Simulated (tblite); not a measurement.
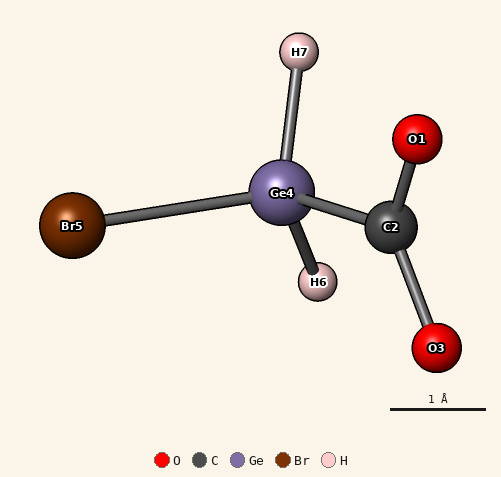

Fig. 1: The input geometry (ball-and-stick view, seen at an oblique angle; atoms are numbered from 1 in the order of the input). Sticks mark near contacts. Bond lengths as drawn: Br–Ge 2.31 Å, C–Ge 1.92 Å, C–O 1.26 to 1.37 Å and Ge–H 1.55 to 1.56 Å.

## CH₂BrGeO₂ (charge −1): geometry relaxation

System: CH₂BrGeO₂, charge −1.
Method: GFN2-xTB geometry optimisation, gas phase (tblite 0.8.0).

It belongs to a series of runs on one base structure; here: H on Ge replaced by Br.

Input
```
{"job": {"kind": "relax", "xc": "GFN2-xTB", "basis": "xTB"}, "charge": -1, "multiplicity": 1}
O     -1.635100     0.807200     1.040700
C     -1.158600     0.187000     0.058000
O     -1.941900    -0.144500    -1.018000
Ge     0.708500    -0.260400     0.049400
Br     1.917100     1.468700    -0.900900
H      0.917300    -1.566000    -0.765700
H      1.195900    -0.487100     1.509300
```

The first line tells a small driver script what to run in tblite; the rest is the geometry in Å.

Machine: 1 CPU thread, shared host.

Launch command:
```bash
OMP_NUM_THREADS=1 python <driver script> task.json out
```

Log
```
step      E/eV     max force
  0    -478.50213    6.935
  1    -479.22448    1.972
  2    -479.30821    1.540
  3    -479.45024    0.985
  4    -479.50581    0.993
  5    -479.60315    1.235
  6    -479.73954    1.288
  7    -479.84132    1.338
  8    -479.89958    0.886
  9    -479.93148    0.443
 10    -479.94613    0.370
 11    -479.95899    0.261
 12    -479.96347    0.194
 13    -479.96594    0.152
 14    -479.96860    0.157
 15    -479.97139    0.132
 16    -479.97274    0.135
 17    -479.97340    0.097
 18    -479.97384    0.049
 19    -479.97410    0.034
 20    -479.97420    0.026
 21    -479.97424    0.025
 22    -479.97430    0.024
 23    -479.97437    0.022
 24    -479.97444    0.020
 25    -479.97448    0.013
 26    -479.97449    0.012
 27    -479.97451    0.015
 28    -479.97455    0.019
 29    -479.97462    0.029
 30    -479.97470    0.037
 31    -479.97481    0.036
 32    -479.97493    0.033
 33    -479.97506    0.034
 34    -479.97518    0.032
 35    -479.97528    0.034
 36    -479.97539    0.035
 37    -479.97556    0.047
 38    -479.97580    0.051
 39    -479.97607    0.037
 40    -479.97622    0.026
 41    -479.97626    0.014
 42    -479.97628    0.010
 43    -479.97628    0.006
```

Trajectory as extended XYZ (Å, eV, eV/Å), 30 of the 44 frames kept, from step=0 to step=43
```
7
Properties=species:S:1:pos:R:3:forces:R:3 step=0 energy=-478.50213
O    -1.6351    0.8072    1.0407    1.3330  -0.9340  -0.9050
C    -1.1586    0.1870    0.0580   -6.2570   0.5140  -2.9460
O    -1.9419   -0.1445   -1.0180    4.0360   0.8520   4.0520
Ge    0.7085   -0.2604    0.0494   -0.4690  -0.2820  -0.1120
Br    1.9171    1.4687   -0.9009    0.2870  -0.2430   0.0840
H     0.9173   -1.5660   -0.7657    0.5870   0.0460  -0.0560
H     1.1959   -0.4871    1.5093    0.4840   0.0470  -0.1180
7
Properties=species:S:1:pos:R:3:forces:R:3 step=1 energy=-479.22448
O    -1.6160    0.7938    1.0278    0.3240  -0.1490   0.1270
C    -1.2480    0.1943    0.0159   -1.2490   1.1330   1.0220
O    -1.8842   -0.1323   -0.9601   -0.1170  -0.6080  -1.0190
Ge    0.7018   -0.2645    0.0478   -0.9820   0.0730   0.0590
Br    1.9212    1.4653   -0.8997    0.5380  -0.1130  -0.0100
H     0.9257   -1.5653   -0.7665    0.8110  -0.2740  -0.1650
H     1.2028   -0.4865    1.5076    0.6750  -0.0620  -0.0150
7
Properties=species:S:1:pos:R:3:forces:R:3 step=3 energy=-479.45024
O    -1.6082    0.7994    1.0595   -0.8890   0.3370   0.2560
C    -1.3425    0.2408    0.0236   -0.0420  -0.1510  -0.2200
O    -1.8708   -0.1584   -0.9895   -0.6100   0.1970   0.0960
Ge    0.6427   -0.2616    0.0488   -0.1290   0.0430  -0.0750
Br    1.9560    1.4567   -0.8997    0.4150  -0.2220   0.0540
H     0.9788   -1.5815   -0.7764    0.6710  -0.1310  -0.0600
H     1.2474   -0.4905    1.5066    0.5830  -0.0720  -0.0510
7
Properties=species:S:1:pos:R:3:forces:R:3 step=4 energy=-479.50581
O    -1.6218    0.8065    1.0733   -0.9280   0.1090  -0.3370
C    -1.3786    0.2560    0.0243   -0.0580  -0.2430  -0.1260
O    -1.8777   -0.1638   -0.9979   -0.6250   0.4890   0.5610
Ge    0.6191   -0.2598    0.0478    0.2460   0.0020  -0.0720
Br    1.9766    1.4492   -0.8986    0.3170  -0.2700   0.0850
H     1.0110   -1.5899   -0.7811    0.5590  -0.0340  -0.0100
H     1.2748   -0.4933    1.5052    0.4890  -0.0540  -0.1010
7
Properties=species:S:1:pos:R:3:forces:R:3 step=6 energy=-479.73954
O    -1.7468    0.8374    1.0880   -0.5370  -0.1490  -0.9330
C    -1.5379    0.3054    0.0338   -0.1760  -0.2500   0.3090
O    -1.9600   -0.1463   -0.9911   -0.6650   0.6050   0.5430
Ge    0.5531   -0.2541    0.0395    1.2790  -0.1490   0.0270
Br    2.0843    1.3947   -0.8863   -0.0630  -0.3300   0.1440
H     1.1859   -1.6237   -0.7998    0.0750   0.2590   0.1300
H     1.4248   -0.5085    1.4889    0.0870   0.0140  -0.2210
7
Properties=species:S:1:pos:R:3:forces:R:3 step=7 energy=-479.84132
O    -1.8326    0.8549    1.0785   -0.1390  -0.0130  -0.3800
C    -1.6126    0.3186    0.0423   -0.2360  -0.0840   0.3710
O    -2.0258   -0.1211   -0.9759   -0.5150   0.1950  -0.1210
Ge    0.5524   -0.2543    0.0352    1.3160  -0.2230   0.0890
Br    2.1387    1.3582   -0.8762   -0.1770  -0.2730   0.1270
H     1.2784   -1.6349   -0.8061   -0.1400   0.3550   0.1790
H     1.5049   -0.5164    1.4752   -0.1100   0.0430  -0.2650
7
Properties=species:S:1:pos:R:3:forces:R:3 step=9 energy=-479.93148
O    -1.8947    0.8703    1.0632    0.2820  -0.0270   0.1000
C    -1.6477    0.3087    0.0509   -0.4220   0.1310   0.0350
O    -2.0923   -0.0936   -0.9685   -0.0050  -0.1270  -0.2420
Ge    0.6201   -0.2666    0.0370    0.2430  -0.2250   0.1240
Br    2.1588    1.3254   -0.8648    0.0260  -0.0620   0.0120
H     1.3185   -1.6207   -0.7986   -0.0820   0.3020   0.1820
H     1.5406   -0.5187    1.4537   -0.0410   0.0090  -0.2110
7
Properties=species:S:1:pos:R:3:forces:R:3 step=10 energy=-479.94613
O    -1.9041    0.8741    1.0637    0.2350  -0.0050   0.1720
C    -1.6711    0.3108    0.0522   -0.3080   0.0410  -0.2000
O    -2.1072   -0.0903   -0.9718    0.0640  -0.0800  -0.0640
Ge    0.6384   -0.2742    0.0399   -0.0480  -0.1830   0.1060
Br    2.1664    1.3156   -0.8617    0.0840  -0.0060  -0.0190
H     1.3298   -1.6118   -0.7935   -0.0370   0.2480   0.1700
H     1.5511   -0.5193    1.4440    0.0090  -0.0160  -0.1650
7
Properties=species:S:1:pos:R:3:forces:R:3 step=12 energy=-479.96347
O    -1.9142    0.8795    1.0711    0.0520  -0.0500  -0.0230
C    -1.7318    0.3233    0.0496    0.0580  -0.0380  -0.1440
O    -2.1303   -0.0895   -0.9801   -0.0370   0.0370   0.1060
Ge    0.6502   -0.2912    0.0479   -0.1890  -0.0340   0.0300
Br    2.1903    1.2980   -0.8578    0.0650   0.0150  -0.0240
H     1.3593   -1.5924   -0.7805    0.0040   0.1270   0.1320
H     1.5798   -0.5228    1.4226    0.0460  -0.0570  -0.0770
7
Properties=species:S:1:pos:R:3:forces:R:3 step=13 energy=-479.96594
O    -1.9122    0.8784    1.0720    0.0140  -0.0570  -0.0840
C    -1.7404    0.3258    0.0470    0.1440   0.0020   0.0480
O    -2.1337   -0.0899   -0.9806   -0.1080   0.0110  -0.0120
Ge    0.6462   -0.2949    0.0502   -0.1190   0.0160   0.0060
Br    2.1954    1.2962   -0.8580    0.0270  -0.0070  -0.0100
H     1.3633   -1.5860   -0.7751    0.0050   0.0960   0.1160
H     1.5847   -0.5247    1.4174    0.0350  -0.0590  -0.0640
7
Properties=species:S:1:pos:R:3:forces:R:3 step=15 energy=-479.97139
O    -1.8986    0.8716    1.0691   -0.0280   0.0150  -0.0200
C    -1.7296    0.3236    0.0410    0.0930  -0.0540   0.0500
O    -2.1394   -0.0908   -0.9814   -0.0620   0.0160  -0.0340
Ge    0.6340   -0.2995    0.0547    0.0330   0.1230  -0.0330
Br    2.1973    1.2971   -0.8602   -0.0540  -0.0680   0.0280
H     1.3562   -1.5658   -0.7558    0.0180   0.0120   0.0510
H     1.5834   -0.5313    1.4054   -0.0010  -0.0450  -0.0420
7
Properties=species:S:1:pos:R:3:forces:R:3 step=16 energy=-479.97274
O    -1.8945    0.8694    1.0669   -0.0050   0.0200   0.0100
C    -1.7189    0.3198    0.0397    0.0040  -0.0450   0.0080
O    -2.1416   -0.0900   -0.9811    0.0040   0.0090  -0.0070
Ge    0.6320   -0.2977    0.0551    0.0430   0.1240  -0.0320
Br    2.1947    1.2971   -0.8605   -0.0550  -0.0670   0.0290
H     1.3514   -1.5597   -0.7491    0.0210  -0.0080   0.0280
H     1.5803   -0.5339    1.4019   -0.0130  -0.0330  -0.0350
7
Properties=species:S:1:pos:R:3:forces:R:3 step=18 energy=-479.97384
O    -1.8939    0.8692    1.0655    0.0190  -0.0050   0.0120
C    -1.7135    0.3158    0.0400   -0.0440   0.0120   0.0030
O    -2.1434   -0.0888   -0.9808    0.0420  -0.0170   0.0010
Ge    0.6336   -0.2909    0.0537   -0.0040   0.0480  -0.0110
Br    2.1912    1.2936   -0.8592   -0.0070  -0.0170   0.0030
H     1.3506   -1.5571   -0.7444    0.0100  -0.0050   0.0150
H     1.5786   -0.5370    1.3981   -0.0160  -0.0170  -0.0230
7
Properties=species:S:1:pos:R:3:forces:R:3 step=19 energy=-479.97410
O    -1.8931    0.8691    1.0658    0.0030  -0.0070   0.0100
C    -1.7146    0.3156    0.0402   -0.0230   0.0170   0.0000
O    -2.1428   -0.0891   -0.9811    0.0300  -0.0150   0.0070
Ge    0.6335   -0.2877    0.0531   -0.0110   0.0100  -0.0040
Br    2.1905    1.2919   -0.8586    0.0150   0.0060  -0.0080
H     1.3514   -1.5564   -0.7425    0.0030  -0.0020   0.0110
H     1.5784   -0.5384    1.3962   -0.0160  -0.0100  -0.0160
7
Properties=species:S:1:pos:R:3:forces:R:3 step=21 energy=-479.97424
O    -1.8920    0.8686    1.0666   -0.0200   0.0000   0.0060
C    -1.7162    0.3164    0.0402    0.0070   0.0030   0.0020
O    -2.1411   -0.0903   -0.9813    0.0050  -0.0050   0.0080
Ge    0.6322   -0.2859    0.0527    0.0050  -0.0040  -0.0040
Br    2.1910    1.2915   -0.8589    0.0190   0.0120  -0.0100
H     1.3519   -1.5557   -0.7408   -0.0020   0.0000   0.0070
H     1.5776   -0.5397    1.3944   -0.0140  -0.0060  -0.0080
7
Properties=species:S:1:pos:R:3:forces:R:3 step=22 energy=-479.97430
O    -1.8923    0.8684    1.0671   -0.0230   0.0040   0.0040
C    -1.7166    0.3169    0.0404    0.0130  -0.0060   0.0050
O    -2.1402   -0.0909   -0.9811   -0.0040   0.0000   0.0050
Ge    0.6318   -0.2854    0.0524    0.0130  -0.0020  -0.0070
Br    2.1919    1.2918   -0.8594    0.0160   0.0080  -0.0080
H     1.3519   -1.5556   -0.7400   -0.0030   0.0000   0.0050
H     1.5768   -0.5403    1.3935   -0.0120  -0.0040  -0.0050
7
Properties=species:S:1:pos:R:3:forces:R:3 step=24 energy=-479.97444
O    -1.8956    0.8681    1.0683   -0.0080   0.0030  -0.0010
C    -1.7166    0.3177    0.0416    0.0080  -0.0170   0.0070
O    -2.1383   -0.0924   -0.9798   -0.0130   0.0040  -0.0020
Ge    0.6323   -0.2835    0.0508    0.0120   0.0070  -0.0090
Br    2.1957    1.2930   -0.8612    0.0110  -0.0020  -0.0010
H     1.3522   -1.5554   -0.7373   -0.0080   0.0030  -0.0010
H     1.5736   -0.5426    1.3905   -0.0020   0.0010   0.0080
7
Properties=species:S:1:pos:R:3:forces:R:3 step=25 energy=-479.97448
O    -1.8971    0.8681    1.0685    0.0030  -0.0020  -0.0020
C    -1.7163    0.3174    0.0421   -0.0020  -0.0120   0.0040
O    -2.1384   -0.0925   -0.9793   -0.0090   0.0010  -0.0030
Ge    0.6331   -0.2828    0.0501    0.0040   0.0080  -0.0070
Br    2.1970    1.2932   -0.8617    0.0110  -0.0030   0.0000
H     1.3523   -1.5554   -0.7368   -0.0080   0.0040  -0.0030
H     1.5727   -0.5431    1.3899    0.0010   0.0030   0.0100
7
Properties=species:S:1:pos:R:3:forces:R:3 step=27 energy=-479.97451
O    -1.8981    0.8681    1.0685    0.0120  -0.0090   0.0010
C    -1.7163    0.3164    0.0426   -0.0100   0.0020  -0.0030
O    -2.1391   -0.0924   -0.9790   -0.0010  -0.0050   0.0010
Ge    0.6341   -0.2818    0.0493   -0.0070   0.0080  -0.0010
Br    2.1986    1.2931   -0.8620    0.0130  -0.0030  -0.0010
H     1.3518   -1.5552   -0.7367   -0.0070   0.0040  -0.0040
H     1.5723   -0.5432    1.3902    0.0000   0.0040   0.0070
7
Properties=species:S:1:pos:R:3:forces:R:3 step=28 energy=-479.97455
O    -1.8986    0.8677    1.0686    0.0130  -0.0140   0.0020
C    -1.7168    0.3155    0.0431   -0.0110   0.0130  -0.0080
O    -2.1398   -0.0926   -0.9788    0.0020  -0.0100   0.0040
Ge    0.6347   -0.2805    0.0483   -0.0100   0.0080   0.0060
Br    2.2010    1.2929   -0.8624    0.0130  -0.0040   0.0000
H     1.3510   -1.5547   -0.7366   -0.0050   0.0020  -0.0060
H     1.5717   -0.5433    1.3908   -0.0020   0.0060   0.0030
7
Properties=species:S:1:pos:R:3:forces:R:3 step=30 energy=-479.97470
O    -1.8995    0.8648    1.0701    0.0040  -0.0210   0.0060
C    -1.7193    0.3128    0.0443    0.0030   0.0320  -0.0180
O    -2.1417   -0.0950   -0.9778   -0.0020  -0.0180   0.0090
Ge    0.6358   -0.2740    0.0444   -0.0050   0.0080   0.0220
Br    2.2125    1.2923   -0.8646    0.0080  -0.0120   0.0050
H     1.3472   -1.5523   -0.7358    0.0010  -0.0020  -0.0130
H     1.5684   -0.5436    1.3923   -0.0080   0.0130  -0.0120
7
Properties=species:S:1:pos:R:3:forces:R:3 step=31 energy=-479.97481
O    -1.8998    0.8621    1.0714   -0.0060  -0.0180   0.0060
C    -1.7212    0.3117    0.0448    0.0150   0.0290  -0.0160
O    -2.1429   -0.0974   -0.9769   -0.0080  -0.0160   0.0100
Ge    0.6362   -0.2689    0.0421    0.0030   0.0080   0.0240
Br    2.2211    1.2916   -0.8661    0.0040  -0.0170   0.0090
H     1.3443   -1.5504   -0.7353    0.0020  -0.0030  -0.0150
H     1.5656   -0.5437    1.3929   -0.0110   0.0170  -0.0180
7
Properties=species:S:1:pos:R:3:forces:R:3 step=33 energy=-479.97506
O    -1.9012    0.8547    1.0749   -0.0210   0.0010   0.0020
C    -1.7243    0.3106    0.0449    0.0260  -0.0030   0.0030
O    -2.1464   -0.1038   -0.9741   -0.0080  -0.0010   0.0030
Ge    0.6378   -0.2565    0.0381    0.0120   0.0010   0.0090
Br    2.2415    1.2887   -0.8690   -0.0010  -0.0240   0.0180
H     1.3376   -1.5462   -0.7352    0.0000   0.0010  -0.0140
H     1.5583   -0.5426    1.3932   -0.0080   0.0250  -0.0220
7
Properties=species:S:1:pos:R:3:forces:R:3 step=34 energy=-479.97518
O    -1.9024    0.8512    1.0764   -0.0180   0.0110   0.0010
C    -1.7247    0.3101    0.0448    0.0180  -0.0210   0.0130
O    -2.1486   -0.1067   -0.9726    0.0030   0.0060   0.0000
Ge    0.6391   -0.2507    0.0368    0.0030  -0.0060  -0.0040
Br    2.2506    1.2864   -0.8696    0.0020  -0.0210   0.0190
H     1.3345   -1.5443   -0.7359   -0.0030   0.0060  -0.0090
H     1.5548   -0.5410    1.3929   -0.0040   0.0260  -0.0190
7
Properties=species:S:1:pos:R:3:forces:R:3 step=36 energy=-479.97539
O    -1.9051    0.8464    1.0782    0.0010   0.0130   0.0020
C    -1.7242    0.3079    0.0455   -0.0110  -0.0260   0.0180
O    -2.1518   -0.1103   -0.9701    0.0290   0.0070  -0.0020
Ge    0.6414   -0.2427    0.0348   -0.0230  -0.0170  -0.0210
Br    2.2639    1.2816   -0.8691    0.0090  -0.0100   0.0150
H     1.3294   -1.5414   -0.7381   -0.0070   0.0120   0.0000
H     1.5496   -0.5366    1.3918    0.0030   0.0220  -0.0110
7
Properties=species:S:1:pos:R:3:forces:R:3 step=37 energy=-479.97556
O    -1.9071    0.8432    1.0797    0.0120   0.0070   0.0030
C    -1.7238    0.3053    0.0468   -0.0260  -0.0150   0.0130
O    -2.1532   -0.1129   -0.9684    0.0400   0.0020   0.0000
Ge    0.6425   -0.2371    0.0325   -0.0350  -0.0190  -0.0250
Br    2.2744    1.2776   -0.8682    0.0110  -0.0040   0.0110
H     1.3250   -1.5387   -0.7399   -0.0080   0.0120   0.0050
H     1.5454   -0.5325    1.3906    0.0060   0.0170  -0.0070
7
Properties=species:S:1:pos:R:3:forces:R:3 step=39 energy=-479.97607
O    -1.9121    0.8305    1.0863    0.0200  -0.0110   0.0030
C    -1.7247    0.2957    0.0522   -0.0300   0.0210  -0.0050
O    -2.1544   -0.1243   -0.9624    0.0320  -0.0110   0.0070
Ge    0.6431   -0.2154    0.0215   -0.0260  -0.0100  -0.0240
Br    2.3159    1.2638   -0.8658    0.0040   0.0030   0.0060
H     1.3071   -1.5276   -0.7443   -0.0080   0.0060   0.0110
H     1.5285   -0.5178    1.3854    0.0090   0.0020   0.0020
7
Properties=species:S:1:pos:R:3:forces:R:3 step=40 energy=-479.97622
O    -1.9129    0.8250    1.0895    0.0080  -0.0110   0.0030
C    -1.7258    0.2926    0.0543   -0.0110   0.0220  -0.0090
O    -2.1535   -0.1297   -0.9601    0.0110  -0.0090   0.0060
Ge    0.6424   -0.2063    0.0164   -0.0060  -0.0030  -0.0180
Br    2.3325    1.2589   -0.8653   -0.0030   0.0010   0.0060
H     1.2994   -1.5229   -0.7450   -0.0060   0.0010   0.0090
H     1.5212   -0.5128    1.3832    0.0080  -0.0010   0.0040
7
Properties=species:S:1:pos:R:3:forces:R:3 step=42 energy=-479.97628
O    -1.9126    0.8219    1.0912   -0.0040  -0.0030   0.0010
C    -1.7265    0.2922    0.0547    0.0050   0.0050  -0.0030
O    -2.1528   -0.1328   -0.9590   -0.0040  -0.0020   0.0010
Ge    0.6420   -0.2014    0.0134    0.0050   0.0000  -0.0090
Br    2.3400    1.2573   -0.8654   -0.0030   0.0000   0.0060
H     1.2955   -1.5208   -0.7444   -0.0040  -0.0030   0.0040
H     1.5177   -0.5115    1.3824    0.0050   0.0010   0.0000
7
Properties=species:S:1:pos:R:3:forces:R:3 step=43 energy=-479.97628
O    -1.9127    0.8213    1.0915   -0.0030   0.0000   0.0010
C    -1.7265    0.2924    0.0546    0.0040  -0.0010   0.0000
O    -2.1529   -0.1333   -0.9587   -0.0040   0.0010  -0.0010
Ge    0.6422   -0.2007    0.0127    0.0040   0.0000  -0.0040
Br    2.3410    1.2571   -0.8653   -0.0010   0.0010   0.0040
H     1.2949   -1.5205   -0.7442   -0.0030  -0.0030   0.0020
H     1.5174   -0.5113    1.3824    0.0030   0.0020  -0.0020
```

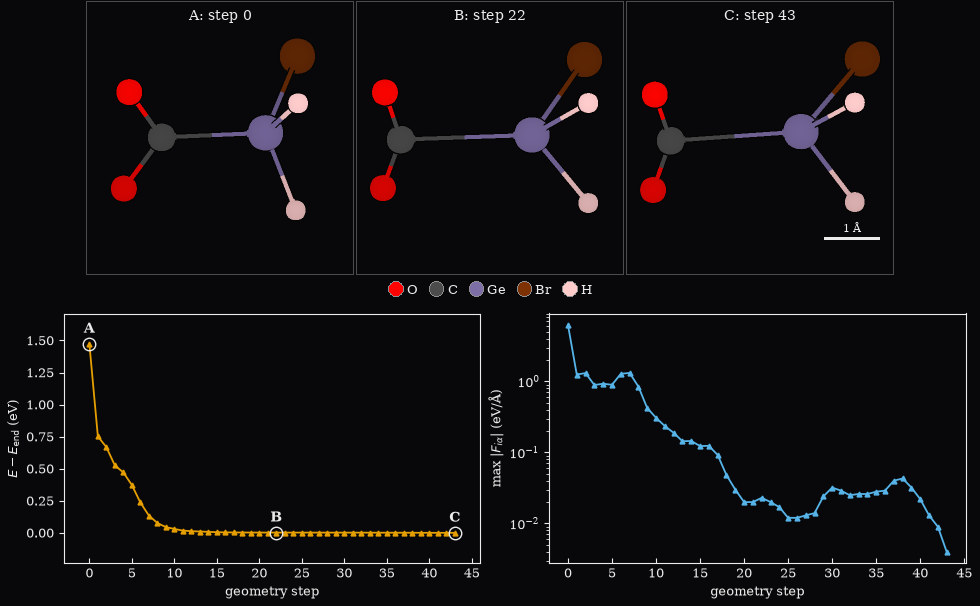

Fig. 2: Frames of the relaxation (ball-and-stick view, seen at an oblique angle) above the curves, on which the letters mark them (steps are counted from 0).

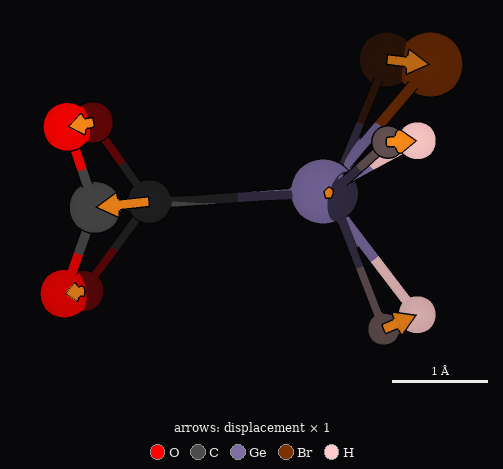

Fig. 3: Start (faint) and end (solid) with the displacements as orange arrows, at true length (ball-and-stick view, seen at an oblique angle). The two geometries are laid on each other by the best rigid fit. The atom that moves furthest after the best rigid fit is C2 (0.58 Å). Largest moves by element: C 0.58 Å, Br 0.46 Å, H 0.39 Å, O 0.29 Å, Ge 0.10 Å. Among the contacts that change: C2–Ge4 1.920 → 2.420 Å, C2–O3 1.372 → 1.179 Å, Ge4–H6 1.553 → 1.656 Å, Ge4–H7 1.556 → 1.655 Å. Among the angles that change: O1–C2–O3 121.1° → 149.4°, H6–Ge4–H7 109.1° → 91.2°, Br5–Ge4–H6 110.0° → 92.2°. After 43 geometry steps the energy has fallen by 1.474 eV. The largest force component goes from 6.3 to 0.004 eV/Å. (Atoms are counted from 1 in the order of the input.)

Key numbers

```tsv
quantity	value
outcome	converged
total energy	−479.9763 eV
peak memory	0.18 GiB
```

Cost: the GFN2-xTB geometry optimisation behind this (7 atoms in its input) needed 0.28 s of wall time on one thread of Arm Neoverse N1. The machine was shared with other jobs.
